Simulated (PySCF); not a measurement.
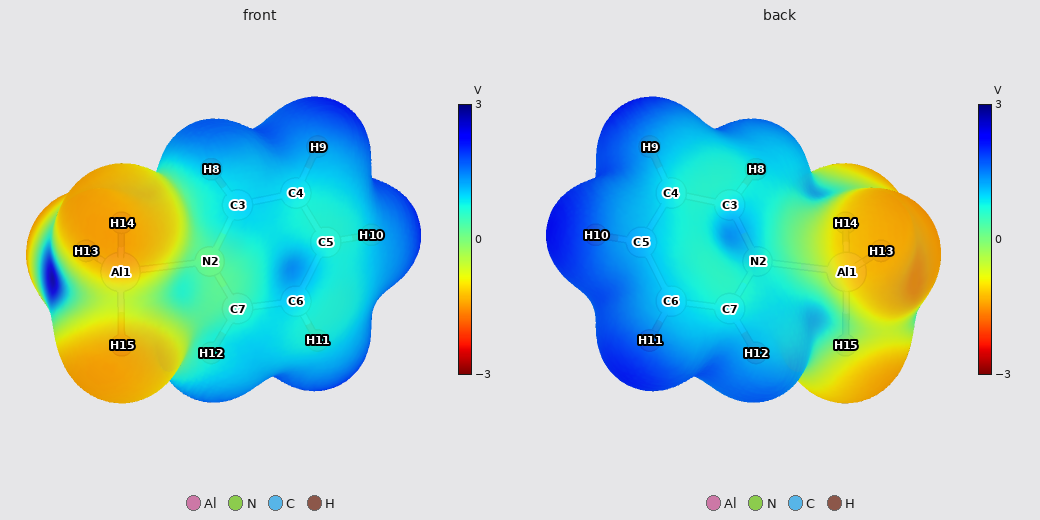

*C₅H₈AlN (SMILES [H][Al]([H])([H])<-[n]1ccccc1). The molecular electrostatic potential painted on the density surface at 0.004 e/bohr³, seen from the front and from behind; the colour scale runs from red (negative) to blue (positive).*

Geometry: GFN2-xTB.

The calculation used PySCF, PBE0/pcSseg-1, SCF density, gas phase, non-relativistic.

```xyz
15

Al    0.0492   -0.0285   -2.5571
N    -0.0686    0.0799   -0.5688
C     0.7945    0.8267    0.1017
C     0.8676    0.8082    1.4828
C     0.0052   -0.0268    2.1791
C    -0.8891   -0.8136    1.4671
C    -0.8883   -0.7268    0.0866
H     1.4286    1.4505   -0.5144
H     1.5794    1.4307    2.0014
H     0.0309   -0.0651    3.2578
H    -1.5713   -1.4779    1.9731
H    -1.5547   -1.3036   -0.5411
H     1.1182   -1.1861   -2.6163
H     0.5440    1.4344   -2.8670
H    -1.4455   -0.4019   -2.8848
```

Describe the electrostatic potential map.

Answer. The most negative region (about −1.5 V) lies over H13, H14 and H15, the most positive (about +2.2 V) over Al1 and H10.

What dipole moment does the calculation give?

Answer. Its dipole moment is 7.02 D.

Time and hardware: the PBE0/pcSseg-1 NMR shielding run behind this (15 atoms in its input) needed 30 s (wall time) on one thread of Intel Xeon Platinum 8375C, with a peak memory of 0.77 GiB. The host was shared with other jobs, which can slow a run.
